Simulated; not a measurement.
Single-point calculation, with input and output: LaTiO3

System: LaTiO3 (5 atoms in the cell).
Method: DFT PBE + D3(BJ)+U, scalar-relativistic, plane waves, PAW, Ueff = 3 eV on Ti d, spin-polarised.

It belongs to a series of runs on one base structure; here: volume 12.369 Å³/atom. Figures and captions count atoms from 1; the log counts them from 0 in places.

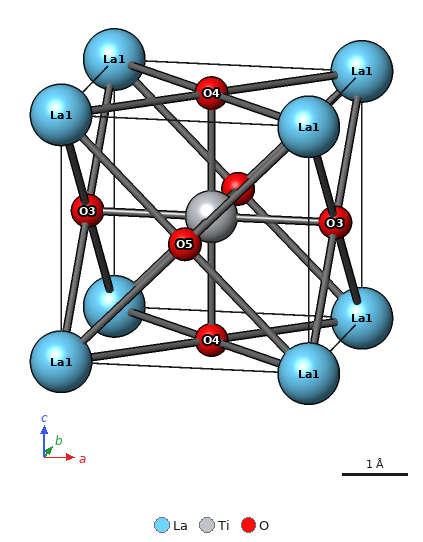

*The input geometry (ball-and-stick view of the cell of the calculation, seen slightly off an axis; atoms are numbered from 1 in the order of the input).*

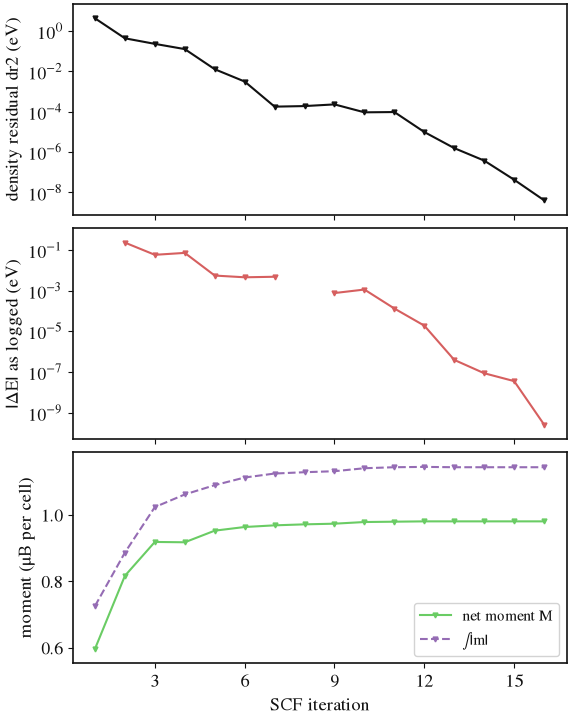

*Convergence of the self-consistent field: density residual dr2, size of the energy change and magnetic moment against the SCF iteration.*

The residual falls almost steadily, with no more than small rises. The net moment goes from 0.6 to 1.0 μB per cell.

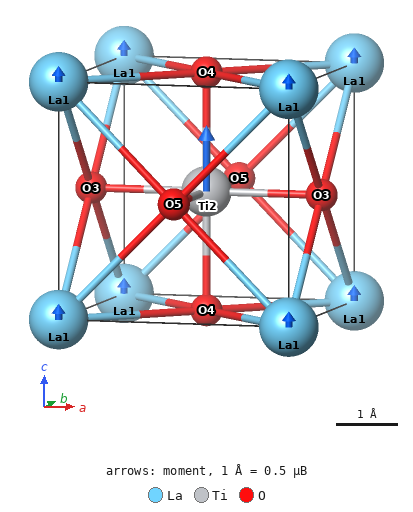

*Magnetic moments of the sites as blue arrows (ball-and-stick view of the cell of the calculation, seen slightly off an axis; atoms are numbered from 1 in the order of the input); small moments hardly show. The run is collinear, so the axis drawn is arbitrary.*

Site moments: Ti2 (0.55 μB); La1 (0.13 μB). They are counted near the atoms and needn't add up to the moment of the cell.

The input that produced these results follows, with the program's output.

**The input**
```yaml
crystal:
  lattice:
    - [3.9545663073, 0.0, 0.0]
    - [0.0, 3.9545663073, 0.0]
    - [0.0, 0.0, 3.9545663073]
  atoms:
    - { symbol: La, position: [0.0, 0.0, 0.0] }
    - { symbol: Ti, position: [0.5, 0.5, 0.5], spin: 0.57 }
    - { symbol: O, position: [0.0, 0.5, 0.5] }
    - { symbol: O, position: [0.5, 0.5, 0.0] }
    - { symbol: O, position: [0.5, 0.0, 0.5] }
basis:
  ecutwfc: 420
  ecutrho_ratio: 4
kpoints:
  mp_grid: { grid: [6, 6, 6] }
hamiltonian:
  xc: pbe
  dispersion: d3bj
  hubbard:
    sites:
      - { species: Ti, l: d, u_eff: 3.0, starting_ns: start.occupation_matrices }
    ns_hold: { iters: 6 }
scf:
  occupations: { method: gaussian, width: 0.05 }
  lower_state_search: "off"
output:
  forces: true
  stress: true
  eigenvalues: true
  populations: true
  hubbard: { sites: [{ species: La, l: f }, { species: Ti, l: d }] }
magnetization:
  spin_polarized: true
```

Command:
```bash
dft run input.yaml --threads 8 --pin off --max-ram 12288MiB --backend cpu --events-out ev --progress --plain --runs-dir out
```

**The program's output**
```
Warning: crystal.symmetry: narrowed to the stabiliser of the occupation matrices — unitary ops 48 → 8; lowered by the specified shell (site 1, l: d); largest admitted image defect 3.3e-16, smallest excluded 1.4e-1 — at a splitting's scale: the group the occupation matrices' own texture admits
La: projections on atomic orbitals take those of the free atom [Kr 4d10] 4f0 5s2 5p6 5d1 6s2, of charge +0.00 (hamiltonian.pseudopotentials.projection_atoms); the dataset's partial waves leave at most 1.9e-5 of an orbital's norm unspanned inside its sphere
Ti: projections on atomic orbitals take those of the free atom [Ne] 3s2 3p6 3d2 4s2, of charge +0.00 (hamiltonian.pseudopotentials.projection_atoms); the dataset's partial waves leave at most 4.1e-7 of an orbital's norm unspanned inside its sphere
O: projections on atomic orbitals take those of the free atom [He] 2s2 2p4, of charge +0.00 (hamiltonian.pseudopotentials.projection_atoms); the dataset's partial waves leave at most 1.9e-8 of an orbital's norm unspanned inside its sphere
hamiltonian.hubbard.sites[].starting_ns: atoms 1 take their starting occupation matrices from start.occupation_matrices, whose run converged (SHA-256 )
Engine: dft, aarch64-unknown-linux-gnu
Pseudopotentials: kind: paw
Pseudopotential: La, paw, valence charge 11, recommended cutoff 420 eV (normal), La.paw
Pseudopotential: Ti, paw, valence charge 12, recommended cutoff 420 eV (normal), Ti.paw
Pseudopotential: O, paw, valence charge 6, recommended cutoff 420 eV (normal), O.paw
Functional definition: PBE
  parameter kappa = 0.804
  parameter beta = 0.06672455060314922
  exchange = pbe_x(kappa = kappa, mu = beta*pi^2/3)
  correlation = pbe_c(beta = beta)
Crystal: 5 atoms, lattice volume = 61.844 Å³
Basis set: ecut = 420 eV, 1213 PW (Γ), exchange–correlation on 54×54×54 points (8 copies of the dense FFT grid, shifted against one another)
Bands: 26, of which v1, the nominal top of the filled ones, is band 21 counted from 1 (20 counted from 0)
Symmetry: 8 space group operations
k-points: 52 of 216
Non-local potential: La, projectors of the file, l = 0: 3, l = 1: 2, l = 2: 2, l = 3: 3
Non-local potential: Ti, projectors of the file, l = 0: 3, l = 1: 2, l = 2: 3, l = 3: 1
Non-local potential: O, projectors of the file, l = 0: 2, l = 1: 2, l = 2: 1
PAW form: soft (Blöchl's): semilocal exchange-correlation on the pseudo side does not see the compensation charge
PAW one-centre angular grid: La, 590 points (default); XC on 64 Gauss nodes
PAW one-centre angular grid: Ti, 590 points (default); XC on 64 Gauss nodes
PAW one-centre angular grid: O, 110 points (default); XC on 64 Gauss nodes
Initial density: superposition of atomic densities (chi_scale 0.1, normalization cell, long waves kept (reshape's long-wave potential 0.00 eV rms))
Starting moments: Σ|m| = 0.57 μB on 1 of 5 sites
Initial wavefunctions: pseudopotential atomic-orbital guess
Functional: x = pbe(κ = 0.804, μ = 0.2195149727645171), c = pbe(β = 0.06672455060314922)
SCF iter   1: F=—  HF=-10459.340526 eV  |F-HF|=—  |Δ(HF+E_count)|=         —  Δρ=4.77e-2 (↑4.77e-2 ↓2.82e-2)  dr2=4.23e0  dr2_m=1.15e-1  M=0.596 μB ∫|m|=0.725 μB  β_m=0.30  ethr=3.10e-3  ⟨swp⟩=4.2  Hψ=10589  notcnv=0
preconditioner: auto → Kerker (q_TF=auto, 2.548 Å⁻¹)  [metal: Δε(μ)=0.011 eV  Ē_g=10.503 eV  σ=0.050 eV  W_gap=0.13  n_scr=18 (ndim 8)  ℏωp=26.3 eV  f_vac=0.000  D(μ)=13.40/eV (n_scr^D=250)]
spin=Collinear: Kerker preconditioning applied to the charge; magnetization (m = ρ↑ − ρ↓) channel mixes plain (no charge-response kernel on spin).
SCF iter   2: F=—  HF=-10459.111270 eV  |F-HF|=—  |Δ(HF+E_count)|=   2.29e-1  Δρ=2.03e-2 (↑2.03e-2 ↓1.56e-2)  dr2=4.32e-1  dr2_m=3.81e-2  M=0.816 μB ∫|m|=0.886 μB  β_m=1.00  ethr=3.10e-3  ⟨swp⟩=3.1  Hψ=5603  notcnv=0
SCF iter   3: F=—  HF=-10459.168807 eV  |F-HF|=—  |Δ(HF+E_count)|=   5.75e-2  Δρ=1.30e-2 (↑1.30e-2 ↓1.14e-2)  dr2=2.29e-1  dr2_m=4.99e-3  M=0.918 μB ∫|m|=1.023 μB  β_m=1.00  ethr=1.05e-3  ⟨swp⟩=3.1  Hψ=3964  notcnv=0  defer=5
SCF iter   4: F=—  HF=-10459.240228 eV  |F-HF|=—  |Δ(HF+E_count)|=   7.14e-2  Δρ=9.81e-3 (↑9.81e-3 ↓3.75e-3)  dr2=1.26e-1  dr2_m=8.46e-3  M=0.917 μB ∫|m|=1.061 μB  β_m=0.30  ethr=5.59e-4  ⟨swp⟩=4.0  Hψ=5721  notcnv=0  defer=27
SCF iter   5: F=—  HF=-10459.234726 eV  |F-HF|=—  |Δ(HF+E_count)|=   5.50e-3  Δρ=2.67e-3 (↑2.67e-3 ↓1.95e-3)  dr2=1.27e-2  dr2_m=6.36e-4  M=0.952 μB ∫|m|=1.089 μB  β_m=1.00  ethr=3.08e-4  ⟨swp⟩=2.6  Hψ=4851  notcnv=0  defer=96
SCF iter   6: F=—  HF=-10459.239251 eV  |F-HF|=—  |Δ(HF+E_count)|=   4.52e-3  Δρ=1.31e-3 (↑1.26e-3 ↓1.31e-3)  dr2=3.12e-3  dr2_m=5.96e-5  M=0.963 μB ∫|m|=1.112 μB  β_m=1.00  ethr=3.11e-5  ⟨swp⟩=2.5  Hψ=4144  notcnv=0  defer=96
SCF iter   7: F=—  HF=-10459.244049 eV  |F-HF|=—  |Δ(HF+E_count)|=   4.80e-3  Δρ=5.82e-4 (↑5.82e-4 ↓3.06e-4)  dr2=1.78e-4  dr2_m=6.43e-5  M=0.968 μB ∫|m|=1.124 μB  β_m=0.30  ethr=7.60e-6  ⟨swp⟩=2.4  Hψ=4173  notcnv=0  defer=96
Mixer restart at iter 7: flushing history
spin-set hold released at iteration 7 (site moments contracting): the magnetisation degrees of freedom join the quasi-Newton model from the next iteration; the mixer history was flushed
SCF iter   8: F=—  HF=-10459.245359 eV  |F-HF|=—  |Δ(HF+E_count)|=         —  Δρ=4.28e-4 (↑4.28e-4 ↓2.61e-4)  dr2=1.90e-4  dr2_m=3.05e-5  M=0.971 μB ∫|m|=1.128 μB  β_m=0.30  ethr=4.34e-7  ⟨swp⟩=2.1  Hψ=3906  notcnv=0  defer=95
SCF iter   9: F=—  HF=-10459.246119 eV  |F-HF|=—  |Δ(HF+E_count)|=   7.60e-4  Δρ=4.81e-4 (↑4.81e-4 ↓2.41e-4)  dr2=2.30e-4  dr2_m=4.00e-5  M=0.973 μB ∫|m|=1.131 μB  β_m=0.57  ethr=4.34e-7  ⟨swp⟩=2.0  Hψ=3020  notcnv=0  defer=95
SCF iter  10: F=—  HF=-10459.247253 eV  |F-HF|=—  |Δ(HF+E_count)|=   1.13e-3  Δρ=3.89e-4 (↑3.89e-4 ↓1.65e-4)  dr2=9.31e-5  dr2_m=2.51e-5  M=0.978 μB ∫|m|=1.140 μB  β_m=0.79  ethr=4.34e-7  ⟨swp⟩=2.5  Hψ=4954  notcnv=0  defer=95
SCF iter  11: F=—  HF=-10459.247386 eV  |F-HF|=—  |Δ(HF+E_count)|=   1.32e-4  Δρ=2.91e-4 (↑2.91e-4 ↓6.08e-5)  dr2=9.61e-5  dr2_m=1.11e-5  M=0.979 μB ∫|m|=1.143 μB  β_m=0.87  ethr=2.27e-7  ⟨swp⟩=2.2  Hψ=4701  notcnv=0  defer=95
SCF iter  12: F=—  HF=-10459.247405 eV  |F-HF|=—  |Δ(HF+E_count)|=   1.90e-5  Δρ=1.23e-4 (↑1.23e-4 ↓3.47e-5)  dr2=9.84e-6  dr2_m=2.69e-6  M=0.980 μB ∫|m|=1.144 μB  β_m=0.93  ethr=2.27e-7  ⟨swp⟩=2.2  Hψ=4698  notcnv=0  defer=95
SCF iter  13: F=—  HF=-10459.247405 eV  |F-HF|=—  |Δ(HF+E_count)|=   3.95e-7  Δρ=3.82e-5 (↑2.37e-5 ↓3.82e-5)  dr2=1.57e-6  dr2_m=8.21e-8  M=0.980 μB ∫|m|=1.143 μB  β_m=0.90  ethr=2.40e-8  ⟨swp⟩=2.2  Hψ=4508  notcnv=0  defer=95
SCF iter  14: F=—  HF=-10459.247405 eV  |F-HF|=—  |Δ(HF+E_count)|=   8.72e-8  Δρ=1.92e-5 (↑1.92e-5 ↓8.38e-6)  dr2=3.78e-7  dr2_m=2.54e-8  M=0.980 μB ∫|m|=1.143 μB  β_m=0.83  ethr=3.83e-9  ⟨swp⟩=2.1  Hψ=4241  notcnv=0  defer=95
iter 15 did not close the SCF: its close was put off for a magnetic moment that had not settled (scf_convergence_deferred on its scf_iter line)
SCF iter  15: F=-10459.247405 eV  HF=-10459.247405 eV  |F-HF|=2.28e-8  |Δ(HF+E_count)|=   3.58e-8  Δρ=6.22e-6 (↑6.22e-6 ↓2.62e-6)  dr2=4.27e-8  dr2_m=3.30e-9  M=0.980 μB ∫|m|=1.143 μB  β_m=0.92  ethr=2.44e-10  ⟨swp⟩=7.0  Hψ=12339  notcnv=0
SCF iter  16: F=-10459.247405 eV  HF=-10459.247405 eV  |F-HF|=2.26e-9  |Δ(HF+E_count)|=  2.62e-10  Δρ=1.83e-6 (↑1.83e-6 ↓8.13e-7)  dr2=4.10e-9  dr2_m=3.05e-10  M=0.980 μB ∫|m|=1.143 μB  ethr=1.04e-10  ⟨swp⟩=2.0  Hψ=8843  notcnv=0
SCF 1 converged in 16 iterations: F = -10459.247405 eV  dr2 = 4.10e-9
  greatest PAW one-centre occupation: 0.999 electrons in one spin orbital (limit 2), on the Ti atom at site 1 (counted from 0), in its partial waves of l = 0
SCF converged after 16 iterations
Magnetization: 0.9800 μB (20.9900 up, 20.0100 down)
Absolute magnetization: 1.1422 μB (∫|ρ↑−ρ↓|, with the PAW one-centre terms)
Spin contamination: 0.0117 ħ² per cell (⟨S²⟩ above its minimum at these occupations)
Per-site moments (μB) at R_I (Å): [(0.13101118212673304, 1.1534740191742656), (0.5488841713988455, 0.815629300880625), (-0.025580917351957177, 0.815629300880625), (-0.02558091735195738, 0.815629300880625), (-0.022045500554296278, 0.815629300880625)]
Free energy (F): -10459.247405 eV
Harris-Foulkes:  -10459.247405 eV  (|F-HF|=2.26e-9)
Internal energy: -10459.245998 eV  (E = F + TS)
E sigma→0 (E₀):  -10459.246702 eV
Entropy (-TS):   -0.001407 eV (-0.281 meV/atom)
Fermi energy:    15.142510 eV
--- Per-component energies (eV) ---
  E_band       = -106.019393
  E_kinetic    = 992.800913
  E_local      = -2077.701243  (includes V_loc(G=0)·N_el)
  E_nonlocal   = 247.663111
  E_hartree    = 813.744585
  E_xc         = -460.790930
  E_vxc        = -555.622359  (∫ρ·V_xc dr)
  E_hubbard    = 2.493120  (on-site DFT+U / exact-exchange correction)
  E_vhub       = 1.368328  (the Hubbard potential's part of the band-sum identity)
  E_paw        = -6939.221361  (= ΣΔE_a)
  E_vpaw       = -342.024441  (= ΣTr[D̂ρ^β])
  E_aug_tail   = 0.007473  (compensation charges beyond the density's cutoff)
  E_ewald      = -3036.763104
  E_disp       = -1.478562  (pairwise vdW)
  E_smearing   = -0.001407  (= −TS)
  E_closure    = 0.000000  (closes the sum)
  Σ components = -10459.247405   (vs F -10459.247405, Δ=0.00e0)
--- Specified on-site occupations, and those of the state reported ---
  electrons in the specified blocks: 2.4277 specified, 2.4119 found
  site 1 (l=d) ↑: largest change of an orbital's occupation 0.0354; electrons 1.6138 specified, 1.6270 found; spectral distance 0.0374
  site 1 (l=d) ↓: largest change of an orbital's occupation 0.0085; electrons 0.8140 specified, 0.7849 found; spectral distance 0.0135
--- Forces (eV/Å), atoms counted from 1 ---
  atom   1  La    -0.00000000     0.00000000    -0.00000000
  atom   2  Ti     0.00000000     0.00000000     0.00000000
  atom   3  O      0.00000000     0.00000000     0.00000000
  atom   4  O      0.00000000     0.00000000     0.00000000
  atom   5  O      0.00000000     0.00000000     0.00000000
  max |Σ_I F_I| component: 5.21e-29 eV/Å
--- Stress (GPa, compression-positive) ---
       -1.245050       0.000000      -1.751203
        0.000000       0.387017       0.000000
       -1.751203       0.000000      -1.245050
  P = ⅓ Tr σ = -0.7010 GPa (-7.010 kbar)
--- Band table (eV; the first three rows and the last of 104) ---
  k-point 0 ↑: bands = ["-43.9177", "-20.3094", "-20.2095", "-20.1925", "-19.0834", "-5.5851", "-4.6173", "-4.5845", "-2.6728", "-2.6689", "-2.6535", "8.9429", "8.9758", "8.9771", "10.1541", "10.1590", "10.1746", "11.3678", "11.3803", "11.3957", "13.4007", "14.1217", "14.3257", "14.8174", "14.8201", "15.8775"]
  k-point 1 ↑: bands = ["-43.9174", "-20.3209", "-20.2087", "-20.2023", "-19.0652", "-5.6620", "-4.6458", "-4.5796", "-2.6484", "-2.6425", "-2.4222", "8.6755", "8.8914", "8.9012", "9.8598", "9.8739", "9.9014", "10.6830", "11.2288", "11.2414", "13.6504", "14.6380", "14.6617", "15.1515", "15.2632", "15.9280"]
  k-point 2 ↑: bands = ["-43.9164", "-20.3493", "-20.2154", "-20.2072", "-19.0295", "-5.9011", "-4.5578", "-4.5182", "-2.6067", "-2.5996", "-2.0409", "8.1308", "8.6887", "8.6887", "9.3632", "9.4967", "9.5432", "9.6243", "11.0018", "11.0189", "13.8845", "15.3907", "15.4843", "15.5662", "15.8101", "16.0515"]
  k-point 51 ↓: bands = ["-43.1909", "-19.8367", "-19.4989", "-19.4238", "-18.8701", "-4.4526", "-4.4329", "-4.3890", "-3.0105", "-3.0071", "-2.9824", "7.2174", "8.2959", "8.3378", "8.6823", "8.6949", "8.7528", "11.3292", "11.3559", "11.3701", "15.8479", "15.8493", "15.8595", "16.1338", "16.2683", "16.2765"]
Occupation matrices written to [file]
--- Löwdin populations: 5 sites ---
  site symbol       q [e]    m [muB]
     0     La     10.0760     0.2207
     1     Ti     10.7667     0.8469
     2      O      6.6774    -0.0341
     3      O      6.6774    -0.0341
     4      O      6.6772    -0.0302
  spilling = 0.003055 (of n_electrons = 41.000000)
--- Occupation matrices: 2 shells (run DFT+U table (all-electron-ortho-atomic); ε = 1.42e-3) ---
  La0 f_4F: site group Oh (m-3m)
  La0 f_4F up     Tr n = 0.2080  λ = 0.013 0.016 0.020 0.025 0.027 0.029 0.079  [z3 0.50 (T1u 1.00) T1u(1.00) | y(3x2-y2) 0.62 (T1u 1.00) T1u(1.00) | z3 0.45 (T1u 0.91) T1u(0.91) | z(x2-y2) 0.50 (T2u 1.00) T2u(1.00) | yz2 0.63 (T2u 1.00) T2u(1.00) | z(x2-y2) 0.45 (T2u 0.91) T2u(0.91) | xyz 1.00 (A2u 1.00) A2u(1.00)]
  La0 f_4F dn     Tr n = 0.0979  λ = 0.007 0.007 0.007 0.009 0.022 0.022 0.022  [4× xyz 0.25 (T1u 0.75) T1u(0.75) | 3× z(x2-y2) 0.33 (T2u 1.00) T2u(1.00)]
  Ti1 d_3D: site group Oh (m-3m)
  Ti1 d_3D up     Tr n = 1.6270  λ = 0.243 0.245 0.251 0.320 0.568  [x2-y2 0.74 (Eg 0.98) Eg(0.98) | z2 0.75 (Eg 1.00) Eg(1.00) | yz 0.50 (T2g 1.00) T2g(1.00) | xz 0.98 (T2g 0.98) T2g(0.98) | yz 0.50 (T2g 1.00) T2g(1.00)]
  Ti1 d_3D dn     Tr n = 0.7849  λ = 0.102 0.107 0.110 0.233 0.234  [yz 0.50 (T2g 1.00) T2g(1.00) | xz 1.00 (T2g 1.00) T2g(1.00) | yz 0.50 (T2g 1.00) T2g(1.00) | 2× z2 0.50 (Eg 1.00) Eg(1.00)]
  specified occupation → Ti1 d_3D up: matrix, ‖Δ‖_F = 0.0375, Tr Δ = -0.0132, displaced = 0.0288, d_λ = 0.0374; orbital distance = 0.0324
  specified occupation → Ti1 d_3D dn: matrix, ‖Δ‖_F = 0.0135, Tr Δ = +0.0290, displaced = 0.0145, d_λ = 0.0135; orbital distance = 0.0006
  Tr n, λ and their labels are of the run-group-symmetrised matrices; stabiliser: 8 of 96 elements of G0×{1,Θ} (closed), max defect 8.1e-16 at τ = 3.0e-4
```

**File populations.tsv**
```
# site	symbol	l	j	q_up	q_dn
# orbitals = lowdin
# n_electrons = 41.000000
# spilling = 0.003055
# projection_atom_La: [Kr 4d10] 4f0 5s2 5p6 5d1 6s2
# projection_atom_Ti: [Ne] 3s2 3p6 3d2 4s2
# projection_atom_O: [He] 2s2 2p4
0	La	0_5S	-	0.964030	0.963567
0	La	0_6S	-	0.174515	0.172323
0	La	1_5P	-	2.975130	2.974470
0	La	2_5D	-	0.815731	0.710427
0	La	3_4F	-	0.218918	0.106876
1	Ti	0_3S	-	0.945305	0.945678
1	Ti	0_4S	-	0.231760	0.224928
1	Ti	1_3P	-	2.993251	2.993305
1	Ti	2_3D	-	1.636459	0.795997
2	O	0_2S	-	0.865113	0.865669
2	O	1_2P	-	2.456560	2.490079
3	O	0_2S	-	0.865113	0.865669
3	O	1_2P	-	2.456560	2.490079
4	O	0_2S	-	0.865090	0.865579
4	O	1_2P	-	2.458434	2.488127
```

**Results in brief**

| quantity | value |
| --- | --- |
| outcome | converged |
| space group (tolerance 0.01 Å) | Pm-3m (221) |
| electrons treated | 41 |
| free energy | −10459.2474 eV |
| dispersion energy | −1.4786 eV |
| Fermi energy | 15.143 eV |
| gap on the k-point mesh | none (metallic) |
| net moment of the cell | 0.98 μB |
| integrated absolute moment | 1.14 μB |
| pressure | −0.70 GPa |
| largest force (length of the vector) | under 0.001 eV/Å |
| hardware | 8 threads of Arm Neoverse V1, 24 GiB of memory available, shared host |
| wall time | 3.7 s (CPU time 26 s) |
| peak memory | 0.66 GiB |

The program warns: the occupation matrices lower the symmetry.
